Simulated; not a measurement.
## B$_{4}$O$_{2}$: single-point calculation

The run: single-point calculation of B$_{4}$O$_{2}$, multiplicity 3. Method and program: UKS wB97M-V/def2-TZVPPD.

The geometry comes from this level: PBE0-D4/def2-TZVPPD.

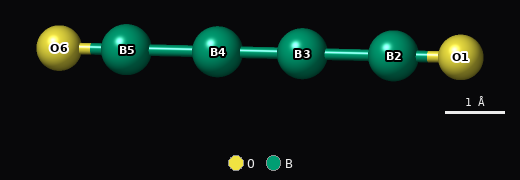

Figure 1. The input geometry (ball-and-stick view, seen at a tilt; atoms are numbered from 1 in the order of the input). Bond lengths as drawn: B–B 1.52 to 1.63 Å and B–O 1.20 Å.

### Input file
```yaml
crystal:
  periodic: [false, false, false]
  atoms:
    - { symbol: O, position_ang: [0.0, 0.0, -3.58933685] }
    - { symbol: B, position_ang: [0.0, 0.0, -2.38677156] }
    - { symbol: B, position_ang: [0.0, 0.0, -0.75826773] }
    - { symbol: B, position_ang: [0.0, 0.0, 0.75826405] }
    - { symbol: B, position_ang: [0.0, 0.0, 2.38677407] }
    - { symbol: O, position_ang: [0.0, 0.0, 3.58933803] }
magnetization:
  spin_polarized: true
  initial_magnetization: 2
basis:
  gaussian: { orbitals: def2-TZVPPD.json }
hamiltonian:
  xc: { name: wB97M-V }
```

Hardware: 8 threads of AMD EPYC (Zen 3), 189 GiB of memory available, shared host.

Launched with:
```bash
dft run input.yaml --threads 8 --pin off --max-ram 22528MiB --backend cpu --events-out ev --progress --plain --runs-dir out
```

### Output
```
Engine: dft, x86_64-unknown-linux-gnu
Functional definition: wB97M-V
  parameter omega = 0.3/bohr
  parameter cx = 0.15
  parameter cx01 = 1.007
  parameter cx10 = 0.259
  parameter css00 = 0.443
  parameter css04 = -1.437
  parameter css10 = -4.535
  parameter css20 = -3.390
  parameter css43 = 4.278
  parameter cos00 = 1.000
  parameter cos10 = 1.358
  parameter cos20 = 2.924
  parameter cos21 = -8.812
  parameter cos60 = -1.390
  parameter cos61 = 9.142
  parameter b = 6.0
  parameter c = 0.01
  gx(w, u) = 1 - cx + cx01*u + cx10*w
  gss(w, u) = css00 + css04*u^4 + css10*w + css20*w^2 + css43*w^4*u^3
  gos(w, u) = cos00 + cos10*w + (cos20 + cos21*u)*w^2 + (cos60 + cos61*u)*w^6
  exchange = spin_sum(e_x_unif_sr(omega)*gx(b97_w, b97_u_x)) + cx*exact_x_sr(omega) + exact_x_lr(omega)
  correlation = spin_sum(e_c_pw_mod_same_spin*gss(b97_w, b97_u_same))
      + integral(e_c_pw_mod_opposite_spin*gos(b97_w_opposite, b97_u_opposite)) + vv10(b, c)
1028 factors; their error is unknown
340 factors; integrals over basis functions are off by at most 3.2e-5 eV
mean field evaluation 1: about -6788.1625 eV, gradient 5.4e1 eV
mean field evaluation 2: about -6763.9071 eV, gradient 9.7e1 eV
mean field evaluation 4: about -6798.9157 eV, gradient 1.3e0 eV
mean field evaluation 8: about -6798.9323 eV, gradient 2.1e-1 eV
mean field evaluation 16: about -6798.9325 eV, gradient 6.0e-4 eV
mean field -6798.93252346 eV, -249.8561617551 hartree, gradient 4.3e-5 eV, S^2 2.003686; 0 other end points of the search recorded, 1 dependent functions left out
reference -6798.93259360 eV, -249.8561643328 hartree; 19, 17 occupied and 208, 210 virtual orbitals, 1028 factors
Total energy: -6798.93259360 eV, -249.8561643328 hartree
```

### Key numbers

| quantity | value |
| --- | --- |
| outcome | converged |
| total energy | −6798.9326 eV |
| ⟨S²⟩ | 2.004 |
| SCF solution under orbital rotations | stable |
| wall time | 28 s (CPU time 1.7 min) |
| peak memory | 0.88 GiB |
